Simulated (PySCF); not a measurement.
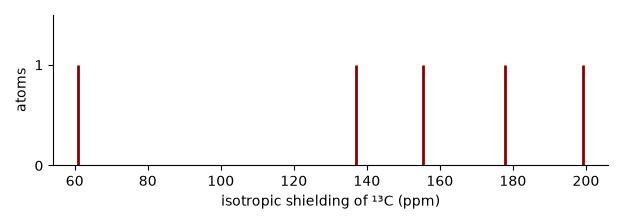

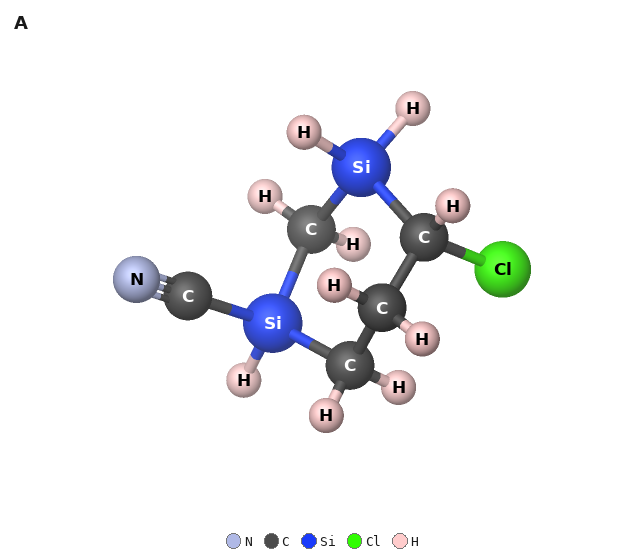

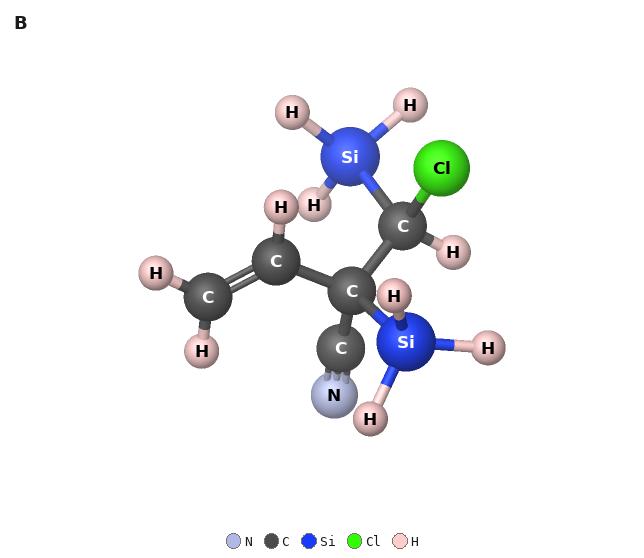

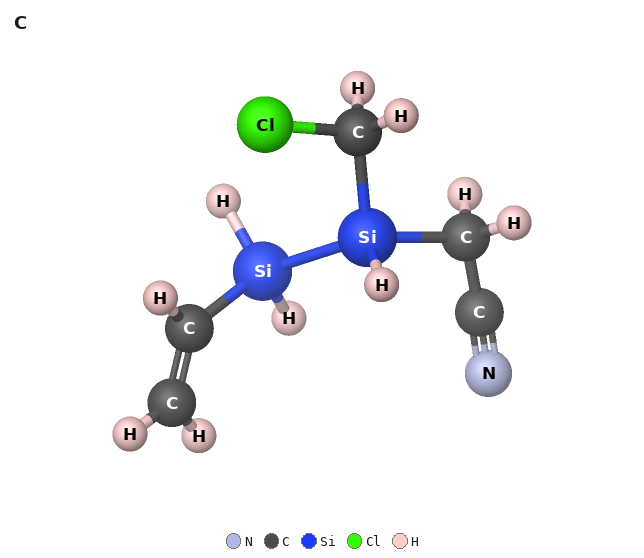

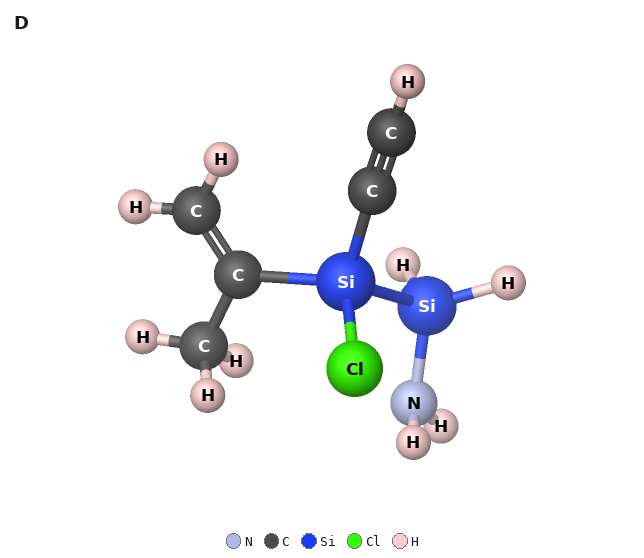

The sticks are computed shieldings of one of the molecules, for one fixed geometry (GFN2-xTB) with near-equal lines merged to their mean. Low shielding means a high chemical shift. Method: GIAO PBE0/pcSseg-1 NMR shielding, non-relativistic, gas phase (PySCF 2.14.0).

### Match the spectrum to a structure.

A, `N#C[Si@@H]1CC[C@@H](Cl)[SiH2]C1`. Its 5 C atoms give lines at 61.0, 137.1, 155.4, 177.8, 199.1 ppm.

The geometry is semi-empirical. Around Si such bond lengths and angles can be off by a tenth of an ångström or more and by several degrees, and values that hang on the shape move with them.

Timing: 4 timed runs behind this (PBE0/pcSseg-1 NMR shielding; inputs of 19 atoms) took 90 s to 1.9 min of wall time each, on one thread of Arm Neoverse N1. The hosts were shared with other jobs.
